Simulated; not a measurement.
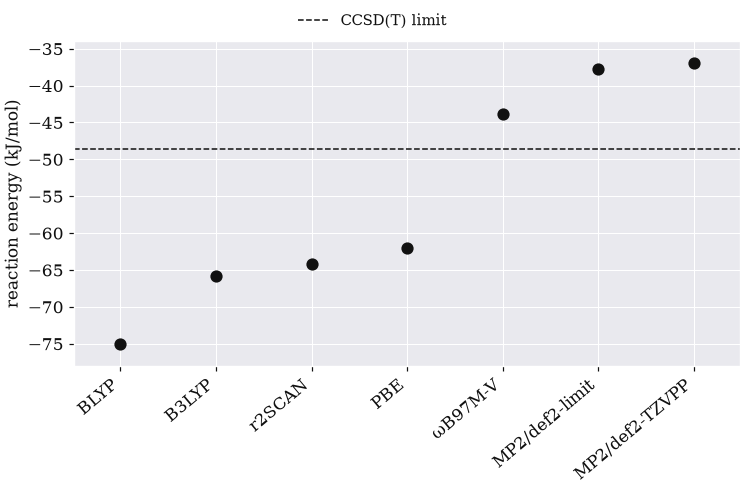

Electronic reaction energy of CH₅FSeSi (C[SiH](F)[SeH]) + H ([H]) [doublet] → CH₄FSeSi (C[Si](F)[SeH]) [doublet] + H₂ ([H][H]) (SMILES in brackets) at several levels (functionals in def2-TZVPP unless a basis is named), isolated molecules at PBE0-D4 triple-zeta geometries, minima by their frequencies, no zero-point or thermal terms. The line is frozen-core CCSD(T) at the basis limit (MP2 extrapolated from triple and quadruple zeta, plus CCSD(T) less MP2 in a smaller set). No dispersion term is added to BLYP, B3LYP, r2SCAN and PBE. The distance of MP2/def2-TZVPP to the limit includes basis error.

What range do the values span, the line included?

Answer. From −75.0 kJ/mol (BLYP) to −37.0 kJ/mol (MP2/def2-TZVPP).

Give the values.

Answer.
```tsv
level	kJ/mol	less CCSD(T) limit
BLYP	−75.0	−26.4
B3LYP	−65.8	−17.2
r2SCAN	−64.2	−15.7
PBE	−62.0	−13.4
ωB97M-V	−43.9	4.7
MP2/def2-limit	−37.7	10.8
MP2/def2-TZVPP	−37.0	11.6
CCSD(T) limit	−48.6	0.0
```

Known limits of this run: no scalar relativity up to krypton; outer-core shells are correlated without core-valence functions, which makes the correlated values less sure.
